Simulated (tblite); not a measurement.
# Saddle-point search, with input and output: C3H5F2N

C3H5F2N, computed with GFN2-xTB saddle search (eigenvector following) and harmonic vibrations, gas phase (tblite 0.8.0).

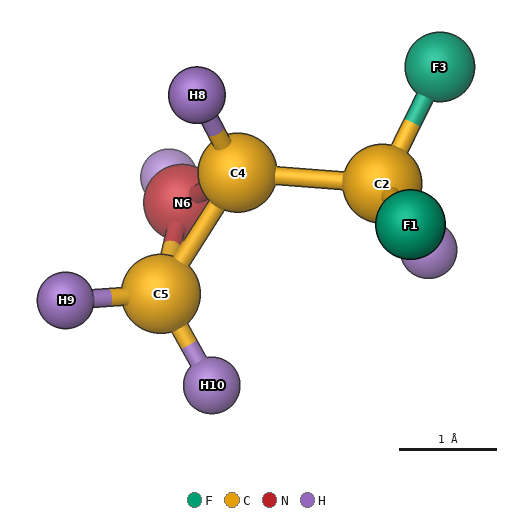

**Figure 1.** The starting structure (ball-and-stick view, seen at a tilt; atoms are numbered from 1 in the order of the input).

Input
```
{"job": {"xc": "GFN2-xTB", "basis": "xTB", "kind": "saddle"}, "charge": 0, "multiplicity": 1}
F      1.978631    -0.716657     0.745388
C      1.319375     0.019888    -0.186486
F      2.088769     1.117457    -0.400609
C     -0.053917     0.413239     0.324657
C     -1.150595    -0.616477     0.306771
N     -1.130528     0.483586    -0.559091
H      1.293006    -0.559859    -1.121608
H      0.009607     1.117972     1.155216
H     -1.860858    -0.624698     1.130555
H     -0.930213    -1.605040    -0.091972
H     -1.563278     0.970589    -1.302821
```

The first line tells a small driver script what to run in tblite; the rest is the geometry in Å.

Launch command:
```bash
OMP_NUM_THREADS=1 python <driver script> task.json out
```

What the program printed
```
step      E/eV     max force
  0    -579.69169   0.0504
  1    -579.69290   0.0377
  2    -579.69294   0.0033
lowest wavenumbers (cm-1): -922.5 55.7 194.0 307.2 384.2 478.4
```

Trajectory as extended XYZ (Å, eV, eV/Å), 3 frames, from step=0 to step=2
```
11
Properties=species:S:1:pos:R:3:forces:R:3 step=0 energy=-579.69169
F     1.9786   -0.7167    0.7454    0.0130  -0.0030  -0.0110
C     1.3194    0.0199   -0.1865    0.0130  -0.0010   0.0050
F     2.0888    1.1175   -0.4006   -0.0120   0.0020  -0.0060
C    -0.0539    0.4132    0.3247   -0.0130  -0.0250   0.0120
C    -1.1506   -0.6165    0.3068    0.0260   0.0150   0.0070
N    -1.1305    0.4836   -0.5591   -0.0150   0.0330  -0.0350
H     1.2930   -0.5599   -1.1216   -0.0310   0.0030   0.0040
H     0.0096    1.1180    1.1552   -0.0140   0.0010   0.0120
H    -1.8609   -0.6247    1.1306   -0.0110   0.0050   0.0020
H    -0.9302   -1.6050   -0.0920    0.0100  -0.0140   0.0020
H    -1.5633    0.9706   -1.3028    0.0330  -0.0160   0.0090
11
Properties=species:S:1:pos:R:3:forces:R:3 step=1 energy=-579.69290
F     2.0102   -0.6866    0.7516   -0.0130   0.0160  -0.0240
C     1.3180    0.0174   -0.1815    0.0210   0.0030   0.0020
F     2.0656    1.1213   -0.4425   -0.0200  -0.0310   0.0080
C    -0.0527    0.4049    0.3396   -0.0020   0.0010  -0.0020
C    -1.1538   -0.6179    0.3007    0.0010   0.0060  -0.0010
N    -1.1180    0.4880   -0.5580    0.0010   0.0000   0.0020
H     1.2732   -0.5850   -1.1020    0.0060   0.0080   0.0150
H     0.0052    1.1020    1.1771   -0.0010  -0.0010  -0.0020
H    -1.8758   -0.6266    1.1149    0.0020   0.0010  -0.0030
H    -0.9336   -1.6058   -0.1008    0.0000   0.0000   0.0000
H    -1.5383    0.9884   -1.2992    0.0040  -0.0040   0.0060
11
Properties=species:S:1:pos:R:3:forces:R:3 step=2 energy=-579.69294
F     2.0081   -0.6899    0.7490    0.0010  -0.0010   0.0020
C     1.3180    0.0177   -0.1818   -0.0020  -0.0010   0.0010
F     2.0664    1.1207   -0.4382    0.0010   0.0030  -0.0010
C    -0.0528    0.4055    0.3390    0.0000   0.0000   0.0000
C    -1.1535   -0.6177    0.3015    0.0000   0.0000   0.0000
N    -1.1182    0.4870   -0.5584    0.0000   0.0000   0.0000
H     1.2739   -0.5817   -1.1037   -0.0010  -0.0010  -0.0010
H     0.0049    1.1036    1.1756    0.0000   0.0000   0.0000
H    -1.8752   -0.6257    1.1158    0.0000   0.0000   0.0000
H    -0.9328   -1.6060   -0.0988    0.0000   0.0000   0.0000
H    -1.5388    0.9864   -1.3000    0.0000   0.0000   0.0000
```

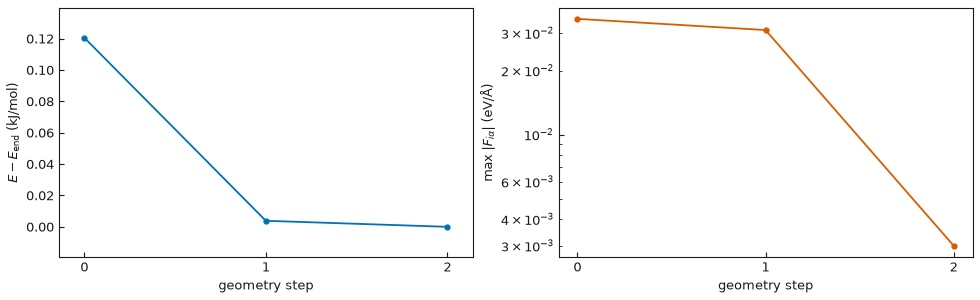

**Figure 2.** Progress of the saddle-point search, step by step (steps are counted from 0).

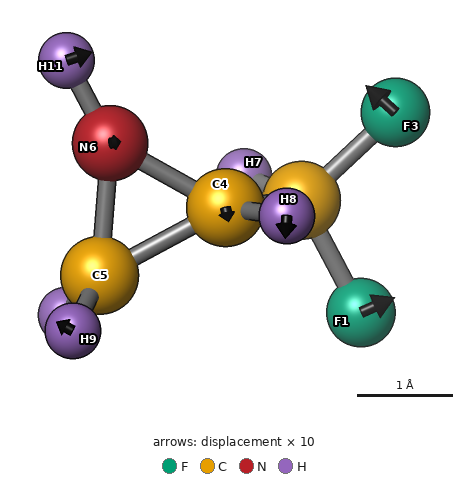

**Figure 3.** The starting structure with the displacements as black arrows, magnified 10 times (ball-and-stick view, seen at a tilt). The two geometries are laid on each other by the best rigid fit. After 2 geometry steps the energy has fallen by 0.12 kJ/mol. Largest force component: 0.035 eV/Å at the start, 0.003 eV/Å at the end. The atom that moves furthest after the best rigid fit is F3 (0.044 Å). Largest moves by element: F 0.044 Å, H 0.034 Å, C 0.016 Å, N 0.013 Å. (Atoms are counted from 1 in the order of the input.)

Summary

- outcome: converged
- total energy: −579.6929 eV
- point group: C1
- hardware: 1 CPU thread, shared host
- wall time: 0.63 s
- peak memory: 0.19 GiB

Hardware used: one thread of Arm Neoverse V2. The machine was shared with other jobs.
